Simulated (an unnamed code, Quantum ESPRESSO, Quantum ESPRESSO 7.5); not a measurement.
## 1T-NbSSe, 1 layer: response to a perpendicular field

How does 1T-NbSSe, 1 layer respond to a gate-like field without added charge?

Method: plane-wave DFT, LDA, GBRV ultrasoft pseudopotentials (geometry and cross-check by the unnamed code with PAW datasets; geometry under PBE), in Quantum ESPRESSO 7.5.

### 1. Starting point

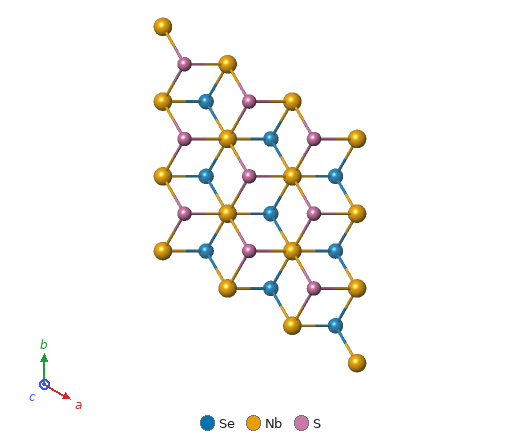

The starting structure, seen from above (selenium blue, niobium orange, sulfur pink). 3×3×1 cells are drawn. Some periodic images of atoms are drawn too.

The cell holds 3 atoms: 1 Se, 1 Nb and 1 S. Cell: a = 3.405 Å, b = 3.405 Å, c = 20.463 Å, α = 90.0°, β = 90.0°, γ = 120.0°. It derives from NbSSe. Vacuum lies along c.

This sheet is a model structure: its symmetry is held, and its stability is not tested here.

This run has no spin polarisation although its electron count is odd. A spin-polarised state was not tried and may lie lower.

### 2. Relaxation with the unnamed code

A relaxation in the unnamed code fixes the structure of this slab for the runs on it.

Contents of input.yaml:

```yaml
crystal:
  lattice:
    - [3.405, 0.0, 0.0]
    - [-1.7025, 2.9488164999, 0.0]
    - [0.0, 0.0, 20.4627737684]
  atoms:
    - { symbol: Se, position: [0.6666666667, 0.3333333333, 0.4153884559] }
    - { symbol: Nb, position: [0.0, 0.0, 0.5055484242] }
    - { symbol: S, position: [0.3333333333, 0.6666666667, 0.5846115441] }
kpoints:
  mp_grid: { grid: [12, 12, 1] }
hamiltonian:
  xc: pbe
scf:
  occupations: { method: fermi_dirac, width: 0.05 }
  convergence: { dr2_threshold: 1.0e-08 }
efield:
  axis: 3
  dipole_correction: true
  ramp_position: 0.97
  ramp_width: 0.04
relax:
  f_tol: 0.01
  cell: { fix: [c, alpha, beta] }
output:
  write_potential: true
  write_density: true
  volumetric_format: npy
```

Launch:

```
$ dft run input.yaml --threads 4 --pin off --max-ram 8192MiB --backend cpu --events-out ev --progress --plain --runs-dir out
```

Numbers of over 12 decimals in the logs are rounded to 6 here.

Log:

```text
Warning: relax.cell: scf.convergence.dr2_threshold = 1e-8 eV is looser than the 3e-10 eV advised for a relaxation that steers and ends on the stress (1e-10 eV for each atom of the cell: 3). What an SCF threshold leaves in a stress goes as its square root, and in the free energy as the threshold itself, and one threshold admits the most on a small cell: [figures from the program's tests cut] Set scf.convergence.dr2_threshold to 3e-10 eV or tighter. The threshold is an SCF's pass mark: one that does not reach it within its budget of iterations ends unconverged, or closes short of it on a stop that the run arms, and scf.convergence.dr2_threshold's page says what that costs each kind of run
Engine: dft, x86_64-unknown-linux-gnu
Pseudopotentials: kind: paw
Pseudopotential: Se, paw, valence charge 16, recommended cutoff 420 eV (normal), Se.paw
Pseudopotential: Nb, paw, valence charge 13, recommended cutoff 420 eV (normal), Nb.paw
Pseudopotential: S, paw, valence charge 6, recommended cutoff 420 eV (normal), S.paw
Functional definition: PBE
  parameter kappa = 0.804
  parameter beta = 0.066725
  exchange = pbe_x(kappa = kappa, mu = beta*pi^2/3)
  correlation = pbe_c(beta = beta)
Crystal: 3 atoms, lattice volume = 205.461 Å³
Basis set: ecut = 420 eV, 4017 PW (Γ), exchange–correlation on 48×48×288 points (8 copies of the dense FFT grid, shifted against one another)
Bands: 22, of which v1, the nominal top of the filled ones, is band 18 counted from 1 (17 counted from 0)
Symmetry: 6 space group operations
Space group: P3m1 (ITA 156), of the structure as read, at distance tolerance 5.9e-5 Å
k-points: 19 of 144 (time reversal used)
Non-local potential: Se, projectors of the file, l = 0: 2, l = 1: 2, l = 2: 3, l = 3: 1
Non-local potential: Nb, projectors of the file, l = 0: 3, l = 1: 2, l = 2: 2, l = 3: 1
Non-local potential: S, projectors of the file, l = 0: 2, l = 1: 2, l = 2: 2
PAW form: soft (Blöchl's): semilocal exchange-correlation on the pseudo side does not see the compensation charge
PAW one-centre angular grid: Se, 590 points (default); XC on 64 Gauss nodes
PAW one-centre angular grid: Nb, 590 points (default); XC on 64 Gauss nodes
PAW one-centre angular grid: S, 110 points (default); XC on 64 Gauss nodes
Initial density: superposition of atomic densities (neutral atoms: chi_scale 0, normalization atom), corrected by the library's trained network
Initial wavefunctions: pseudopotential atomic-orbital guess
Functional: x = pbe(κ = 0.804, μ = 0.219515), c = pbe(β = 0.066725)
SCF iter   1: F=—  HF=-10926.038076 eV  |F-HF|=—  |Δ(HF+E_count)|=         —  Δρ=2.25e-3  dr2=8.83e-2  ethr=1.77e-3  p=-0.051 e·Å  D=-4.52e-2 V/Å  ΔV_dip=0.93 eV  dr2_dipole=2.41e-2  V_vac-E_F(+/−)=5.64/4.72 eV  ⟨swp⟩=8.5  Hψ=2239  notcnv=0
efield: sawtooth ramp at fractional position 0.9700 (set: `efield.ramp_position`, or a place that a band, a saddle search or an elastic batch's reference lends), width 0.0400; the density the first Hamiltonian is built on has a dipole p = -0.051 e·Å; the dipole correction subtracts the counter field D = -4.52e-2 V/Å, which shifts the + side's vacuum level by +0.93 eV against the − side's; the planar-averaged density in the ramp window peaks in size at 2.6e-5 e/Å³
preconditioner: auto → LDOS  [metal: Δε(μ)=0.049 eV  Ē_g=7.464 eV  σ=0.050 eV  W_gap=0.23  n_scr=12 (ndim 8)  ℏωp=10.7 eV  f_vac=0.659  D(μ)=2.24/eV (n_scr^D=8)  β→1.0]
SCF iter   2: F=—  HF=-10926.037153 eV  |F-HF|=—  |Δ(HF+E_count)|=   9.23e-4  Δρ=1.97e-3  dr2=2.93e-2  ethr=2.52e-4  p=-0.033 e·Å  D=-2.91e-2 V/Å  ΔV_dip=0.60 eV  dr2_dipole=1.07e-3  V_vac-E_F(+/−)=5.56/4.96 eV  ⟨swp⟩=2.5  Hψ=767  notcnv=0
SCF iter   3: F=—  HF=-10926.033739 eV  |F-HF|=—  |Δ(HF+E_count)|=   3.41e-3  Δρ=4.12e-4  dr2=1.84e-3  ethr=8.36e-5  p=-0.035 e·Å  D=-3.07e-2 V/Å  ΔV_dip=0.63 eV  dr2_dipole=5.45e-4  V_vac-E_F(+/−)=5.51/4.88 eV  ⟨swp⟩=2.0  Hψ=600  notcnv=0
SCF iter   4: F=—  HF=-10926.033701 eV  |F-HF|=—  |Δ(HF+E_count)|=   3.73e-5  Δρ=1.27e-4  dr2=1.03e-4  ethr=5.26e-6  p=-0.032 e·Å  D=-2.80e-2 V/Å  ΔV_dip=0.57 eV  dr2_dipole=2.54e-5  V_vac-E_F(+/−)=5.47/4.90 eV  ⟨swp⟩=1.8  Hψ=490  notcnv=0
SCF iter   5: F=—  HF=-10926.033708 eV  |F-HF|=—  |Δ(HF+E_count)|=   6.80e-6  Δρ=4.39e-5  dr2=4.49e-6  ethr=2.95e-7  p=-0.031 e·Å  D=-2.72e-2 V/Å  ΔV_dip=0.56 eV  dr2_dipole=1.47e-7  V_vac-E_F(+/−)=5.46/4.90 eV  ⟨swp⟩=2.1  Hψ=600  notcnv=0
SCF iter   6: F=—  HF=-10926.033670 eV  |F-HF|=—  |Δ(HF+E_count)|=   3.83e-5  Δρ=1.30e-5  dr2=6.60e-7  ethr=1.28e-8  p=-0.031 e·Å  D=-2.71e-2 V/Å  ΔV_dip=0.55 eV  dr2_dipole=9.61e-9  V_vac-E_F(+/−)=5.46/4.90 eV  ⟨swp⟩=2.6  Hψ=745  notcnv=0
SCF iter   7: F=—  HF=-10926.033670 eV  |F-HF|=—  |Δ(HF+E_count)|=   3.10e-7  Δρ=3.07e-6  dr2=4.23e-8  ethr=1.89e-9  p=-0.031 e·Å  D=-2.71e-2 V/Å  ΔV_dip=0.55 eV  dr2_dipole=1.59e-10  V_vac-E_F(+/−)=5.46/4.90 eV  ⟨swp⟩=2.3  Hψ=586  notcnv=0
SCF iter   8: F=-10926.033670 eV  HF=-10926.033670 eV  |F-HF|=9.85e-9  |Δ(HF+E_count)|=   5.99e-8  Δρ=8.70e-7  dr2=1.79e-9  ethr=2.86e-11  p=-0.031 e·Å  D=-2.71e-2 V/Å  ΔV_dip=0.55 eV  dr2_dipole=2.42e-11  V_vac-E_F(+/−)=5.46/4.90 eV  ⟨swp⟩=9.6  Hψ=2760  notcnv=0
SCF 1 converged in 8 iterations: F = -10926.033670 eV  dr2 = 1.79e-9
  greatest PAW one-centre occupation: 1.000 electrons in one spin orbital (limit 2), on the Se atom at site 0 (counted from 0), in its partial waves of l = 2
relax step   1: F+E_penalty+E_count = -10926.03367016 eV  Δ(F+E_penalty+E_count) = +0.000e0 eV  max|allowed force component| = 1.408e0 eV/Å  Δτ_max = 0.0000 Å  P = -1.994 GPa  Ω = 205.461 Å³  fix = [c, alpha, beta]  reactions: c -3.715 GPa  (8 SCF iters, accepted)
Crystal: 3 atoms, lattice volume = 205.666 Å³
Initial density: handed on by an earlier stage of this run
Initial wavefunctions: those handed on with the density
iter 1 solved again at ethr=5.72e-4 eV; its pass at ethr=3.10e-3 eV (dr2=2.00e-1 eV) is discarded
SCF iter   1: F=—  HF=-10926.159555 eV  |F-HF|=—  |Δ(HF+E_count)|=         —  Δρ=6.28e-3  dr2=2.04e-1  ethr=5.72e-4  p=-0.031 e·Å  D=-2.71e-2 V/Å  ΔV_dip=0.55 eV  dr2_dipole=2.03e-4  V_vac-E_F(+/−)=5.53/4.97 eV  ⟨swp⟩=1.9  Hψ=2437  notcnv=0
[...]
SCF iter   2: F=—  HF=-10926.207040 eV  |F-HF|=—  |Δ(HF+E_count)|=   5.20e-3  Δρ=1.67e-3  dr2=2.25e-2  ethr=1.57e-4  p=-0.020 e·Å  D=-1.70e-2 V/Å  ΔV_dip=0.35 eV  dr2_dipole=1.79e-3  V_vac-E_F(+/−)=5.32/4.97 eV  ⟨swp⟩=2.0  Hψ=627  notcnv=0
SCF iter   3: F=—  HF=-10926.204657 eV  |F-HF|=—  |Δ(HF+E_count)|=   2.38e-3  Δρ=3.74e-4  dr2=9.54e-4  ethr=6.44e-5  p=-0.025 e·Å  D=-2.17e-2 V/Å  ΔV_dip=0.44 eV  dr2_dipole=8.01e-6  V_vac-E_F(+/−)=5.28/4.84 eV  ⟨swp⟩=2.0  Hψ=624  notcnv=0
SCF iter   4: F=—  HF=-10926.204529 eV  |F-HF|=—  |Δ(HF+E_count)|=   1.28e-4  Δρ=1.34e-4  dr2=6.16e-5  ethr=2.73e-6  p=-0.025 e·Å  D=-2.12e-2 V/Å  ΔV_dip=0.43 eV  dr2_dipole=4.24e-6  V_vac-E_F(+/−)=5.30/4.86 eV  ⟨swp⟩=2.7  Hψ=598  notcnv=0
SCF iter   5: F=—  HF=-10926.204468 eV  |F-HF|=—  |Δ(HF+E_count)|=   6.09e-5  Δρ=3.60e-5  dr2=3.76e-6  ethr=1.76e-7  p=-0.025 e·Å  D=-2.15e-2 V/Å  ΔV_dip=0.44 eV  dr2_dipole=4.42e-7  V_vac-E_F(+/−)=5.30/4.86 eV  ⟨swp⟩=2.7  Hψ=734  notcnv=0
SCF iter   6: F=—  HF=-10926.204452 eV  |F-HF|=—  |Δ(HF+E_count)|=   1.67e-5  Δρ=9.13e-6  dr2=1.40e-7  ethr=1.07e-8  p=-0.025 e·Å  D=-2.16e-2 V/Å  ΔV_dip=0.44 eV  dr2_dipole=6.95e-10  V_vac-E_F(+/−)=5.30/4.86 eV  ⟨swp⟩=2.8  Hψ=776  notcnv=0
SCF iter   7: F=-10926.204452 eV  HF=-10926.204452 eV  |F-HF|=4.75e-8  |Δ(HF+E_count)|=   3.41e-7  Δρ=2.35e-6  dr2=8.87e-9  ethr=2.86e-11  p=-0.025 e·Å  D=-2.16e-2 V/Å  ΔV_dip=0.44 eV  dr2_dipole=9.70e-11  V_vac-E_F(+/−)=5.30/4.86 eV  ⟨swp⟩=8.2  Hψ=3251  notcnv=0
SCF 3 converged in 7 iterations: F = -10926.204452 eV  dr2 = 8.87e-9
relax step   3: F+E_penalty+E_count = -10926.20445191 eV  Δ(F+E_penalty+E_count) = -7.383e-2 eV  max|allowed force component| = 1.249e-1 eV/Å  Δτ_max = 0.0691 Å  P = -0.209 GPa  Ω = 209.678 Å³  energy of the carried Pulay correction = -1.089e-4 eV  fix = [c, alpha, beta]  reactions: c -0.296 GPa  (7 SCF iters, accepted)
[...]
relax step   4: F+E_penalty+E_count = -10926.20558695 eV  Δ(F+E_penalty+E_count) = -1.135e-3 eV  max|allowed force component| = 1.707e-2 eV/Å  Δτ_max = 0.0080 Å  P = -0.026 GPa  Ω = 209.551 Å³  energy of the carried Pulay correction = -1.057e-4 eV  fix = [c, alpha, beta]  reactions: c -0.029 GPa  (6 SCF iters, accepted)
[...]
relax step   5: F+E_penalty+E_count = -10926.20560491 eV  Δ(F+E_penalty+E_count) = -1.796e-5 eV  max|allowed force component| = 1.816e-3 eV/Å  Δτ_max = 0.0008 Å  P = -0.001 GPa  Ω = 209.478 Å³  energy of the carried Pulay correction = -1.038e-4 eV  fix = [c, alpha, beta]  reactions: c -0.001 GPa  (4 SCF iters, accepted)
Initial wavefunctions: pseudopotential atomic-orbital guess (no wavefunctions were taken with the density)
iter 1 solved again at ethr=2.04e-7 eV; its pass at ethr=3.10e-3 eV (dr2=7.15e-5 eV) is discarded
SCF iter   1: F=—  HF=-10926.201513 eV  |F-HF|=—  |Δ(HF+E_count)|=         —  Δρ=1.89e-4  dr2=1.68e-6  ethr=2.04e-7  p=-0.025 e·Å  D=-2.12e-2 V/Å  ΔV_dip=0.43 eV  dr2_dipole=7.78e-9  V_vac-E_F(+/−)=5.29/4.86 eV  ⟨swp⟩=4.0  Hψ=3601  notcnv=0
efield: sawtooth ramp at fractional position 0.9700 (set: `efield.ramp_position`, or a place that a band, a saddle search or an elastic batch's reference lends), width 0.0400; the density the first Hamiltonian is built on has a dipole p = -0.025 e·Å; the dipole correction subtracts the counter field D = -2.12e-2 V/Å, which shifts the + side's vacuum level by +0.43 eV against the − side's; the planar-averaged density in the ramp window peaks in size at 7.5e-6 e/Å³
SCF iter   2: F=—  HF=-10926.205717 eV  |F-HF|=—  |Δ(HF+E_count)|=   4.20e-3  Δρ=4.50e-6  dr2=1.31e-7  ethr=4.79e-9  p=-0.024 e·Å  D=-2.11e-2 V/Å  ΔV_dip=0.43 eV  dr2_dipole=1.82e-9  V_vac-E_F(+/−)=5.29/4.86 eV  ⟨swp⟩=3.3  Hψ=746  notcnv=0
SCF iter   3: F=—  HF=-10926.205716 eV  |F-HF|=—  |Δ(HF+E_count)|=   8.41e-7  Δρ=2.74e-6  dr2=2.46e-8  ethr=3.74e-10  p=-0.025 e·Å  D=-2.12e-2 V/Å  ΔV_dip=0.43 eV  dr2_dipole=8.87e-10  V_vac-E_F(+/−)=5.29/4.86 eV  ⟨swp⟩=2.3  Hψ=747  notcnv=0
SCF iter   4: F=-10926.205717 eV  HF=-10926.205717 eV  |F-HF|=1.39e-9  |Δ(HF+E_count)|=   8.08e-7  Δρ=6.91e-7  dr2=2.39e-9  ethr=2.86e-11  p=-0.025 e·Å  D=-2.12e-2 V/Å  ΔV_dip=0.43 eV  dr2_dipole=1.99e-10  V_vac-E_F(+/−)=5.29/4.86 eV  ⟨swp⟩=12.6  Hψ=3097  notcnv=0
SCF 6 converged in 4 iterations: F = -10926.205717 eV  dr2 = 2.39e-9
relax step   6: F+E_penalty+E_count = -10926.20571675 eV  Δ(F+E_penalty+E_count) = -1.118e-4 eV  max|allowed force component| = 1.754e-3 eV/Å  Δτ_max = 0.0000 Å  P = -0.001 GPa  Ω = 209.478 Å³  fix = [c, alpha, beta]  reactions: c -0.000 GPa  stress off target by 9.24e-4 GPa on what of the cell is left free  SCF on the basis re-selected at this cell (its energy is not comparable with the rows above)  (4 SCF iters)
basis re-selected at this cell: Δ(F+E_penalty+E_count) = -1.118e-4 eV, ΔP = +0.000 GPa vs the last step (what re-selecting the basis moved, of the pressure what is left beyond the Pulay correction that the steps carried, after the strain that the cell walked since its last selection, with what the two solves' SCF thresholds leave and, on support functions, any second-order correction that the steps lacked; it is no m [...]
SCF converged after 4 iterations
Free energy (F): -10926.205717 eV
Harris-Foulkes:  -10926.205717 eV  (|F-HF|=1.39e-9)
Internal energy: -10926.189829 eV  (E = F + TS)
E sigma→0 (E₀):  -10926.197773 eV
Entropy (-TS):   -0.015887 eV (-5.296 meV/atom)
Fermi energy:    -0.406127 eV
Dipole field:    D = -0.021167 V/Å  (p = -0.024504 e·Å, saw-weighted, corrected)
Work function:   Φ+ = 5.2889 eV   Φ− = 4.8558 eV
Levels:          The Fermi level and band energies are counted from a zero that moves with the ramp; work functions are not
--- Per-component energies (eV) ---
  E_band       = -886.042173
  E_kinetic    = 617.973035
  E_local      = -25844.130020  (includes V_loc(G=0)·N_el)
  E_nonlocal   = -448.676227
  E_hartree    = 12539.908536
  E_xc         = -376.588919
  E_vxc        = -398.159843  (∫ρ·V_xc dr)
  E_paw        = -5584.445891  (= ΣΔE_a)
  E_vpaw       = 107.290370  (= ΣTr[D̂ρ^β])
  E_aug_tail   = -0.000584  (compensation charges beyond the density's cutoff)
  E_efield     = 0.000259  (sawtooth field / dipole correction)
  E_vefield    = -0.155371  (∫n·V_field dr)
  E_ewald      = 8169.769982
  E_smearing   = -0.015887  (= −TS)
  E_closure    = -0.000000  (closes the sum)
  Σ components = -10926.205717   (vs F -10926.205717, Δ=0.00e0)
--- Forces (eV/Å), atoms counted from 1 ---
  atom   1  Se     0.00000000     0.00000000    -0.00071743
  atom   2  Nb     0.00000000    -0.00000000     0.00175064
  atom   3  S      0.00000000    -0.00000000    -0.00104472
  max |Σ_I F_I| component: 1.15e-5 eV/Å
--- Stress (GPa, compression-positive) ---
       -0.000924       0.000000       0.000000
        0.000000      -0.000924      -0.000000
        0.000000      -0.000000      -0.000285
  P = ⅓ Tr σ = -0.0007 GPa (-0.007 kbar)
--- Band table (eV; the first three rows and the last of 19) ---
  k-point 0: bands = [... 14 lower, -2.7423, -0.5307, -0.5307, -0.4238, -0.4238, -0.1168, 3.2736, 3.2736]
  k-point 1: bands = [... 14 lower, -2.4745, -1.4455, -1.0965, -0.3166, 0.1482, 0.2560, 2.8940, 3.2223]
  k-point 2: bands = [... 14 lower, -2.7425, -2.1307, -1.5853, -0.5061, 0.6230, 0.6487, 2.4652, 3.1627]
  k-point 18: bands = [... 14 lower, -3.6471, -3.5813, -3.4487, 0.8268, 0.8620, 0.8936, 3.2289, 3.4180]
--- Relaxed structure (5 steps of the walk, 5 accepted, 1 SCFs on fresh bases) ---
  F+E_penalty+E_count = -10926.20571675 eV   max|allowed force component| = 1.754e-3 eV/Å   (the final SCF, on the basis selected at the relaxed cell)
  cell:  # Å, volume = 209.4776 Å³
    - [3.438122, 2.451497447999877e-18, 0]
    - [-1.719061, 2.977501, 0]
    - [0, 0, 20.4627737684]
  atoms:
    - { symbol: Se, position: [0.666667, 0.333333, 0.421952] }
    - { symbol: Nb, position: [-1.7129990356967993e-19, 0, 0.505326] }
    - { symbol: S, position: [0.333333, 0.666667, 0.578270] }
```

Run time: 9.3 s. Hardware: 4 threads of Intel Xeon 6975P-C (Granite Rapids), shared host; peak memory 0.62 GiB; 28 s of CPU time.

Relaxation path:

| step | energy less that of the first step (eV) | largest force component (eV/Å) | pressure (GPa) | volume (Å³) |
| --- | --- | --- | --- | --- |
| 1 | 0.0000 | 1.4080 | -1.99 | 205.46 |
| 2 | -0.0970 | 1.3355 | 1.73 | 205.67 |
| 3 | -0.1708 | 0.1249 | -0.21 | 209.68 |
| 4 | -0.1719 | 0.0171 | -0.03 | 209.55 |
| 5 | -0.1719 | 0.0018 | 0.00 | 209.48 |
| 6* | -0.1720 | 0.0018 | 0.00 | 209.48 |

Relaxation steps marked * repeat the geometry before them on a plane-wave basis chosen anew for their cell, so energy and pressure can jump there.

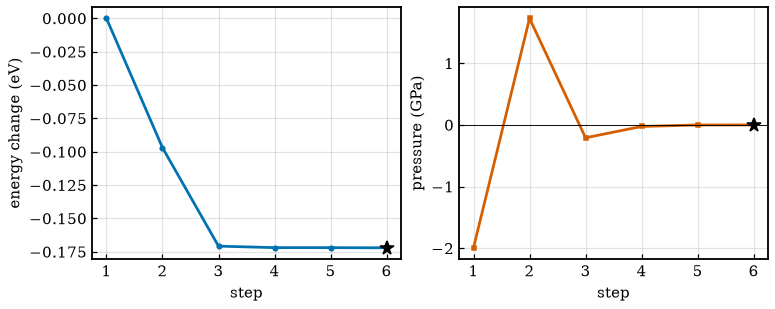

Energy and pressure along the relaxation. Stars mark steps on a basis chosen anew.

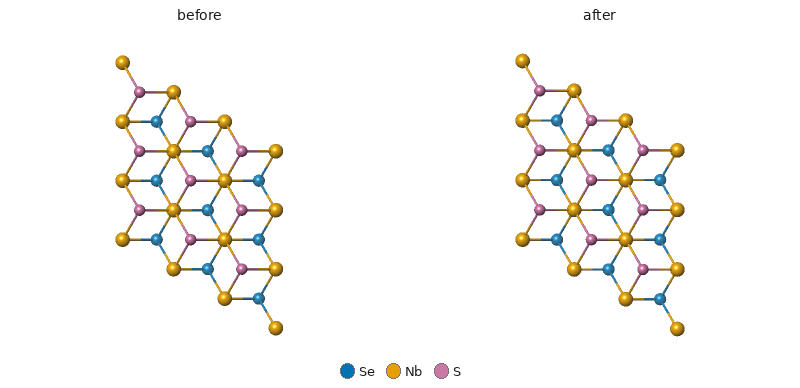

Before and after, at one scale.

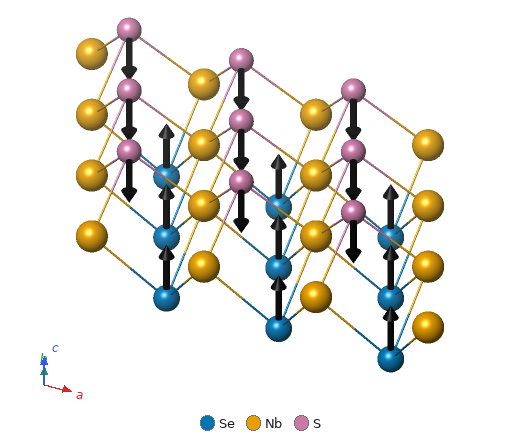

Displacements in the relaxation, exaggerated, measured against the changing cell; the longest in the cell stands for 0.13 Å. 3×3×1 cells are drawn. Some periodic images of atoms are drawn too.

| cell as run | before | after | change |
| --- | --- | --- | --- |
| a (Å) | 3.405 | 3.438 | +1.0 % |
| b (Å) | 3.405 | 3.438 | +1.0 % |

The atoms that moved most (Å, along periodic axes as changes of fractional coordinates times the final cell, across vacuum about the mean position):

| atom | dx | dy | dz | length |
| --- | --- | --- | --- | --- |
| Se1 | 0.000 | 0.000 | 0.134 | 0.134 |
| S3 | 0.000 | 0.000 | -0.130 | 0.130 |

The relaxed structure:

```xyz
3
Lattice="3.4381 0.0000 0.0000 -1.7191 2.9775 0.0000 0.0000 0.0000 20.4628" Properties=species:S:1:pos:R:3
Se    1.7191    0.9925    8.6343
Nb    0.0000    0.0000   10.3404
S     0.0000    1.9850   11.8330
```

Numbers from this step:

| Quantity | Value |
| --- | --- |
| free energy | -10926.2057 eV |
| energy at zero smearing | -10926.1978 eV |
| smearing term TS | 0.01589 eV |
| Fermi energy | -0.4061 eV |
| symmetry operations | 6 |
| work function of the upper face | 5.289 eV |
| work function of the lower face | 4.856 eV |
| dipole along the normal | -0.02450 e·Å |

(Continued in part 2 of 6.)

[Logs are printed without paths, hosts, clocks, repeated set-up lines and the standing remarks that a program may print on its own settings, such as how far it seeks lower states.]

[Hosts, paths, dates, database ids (printed as entryN), source tags and the programs' standing remarks are cut or masked in the printed files.]

[Maps of the electrostatic potential energy from the unnamed code leave out the sawtooth potential of an applied field or a dipole correction, so their vacuum need not be flat; planar profiles and work functions include it.]
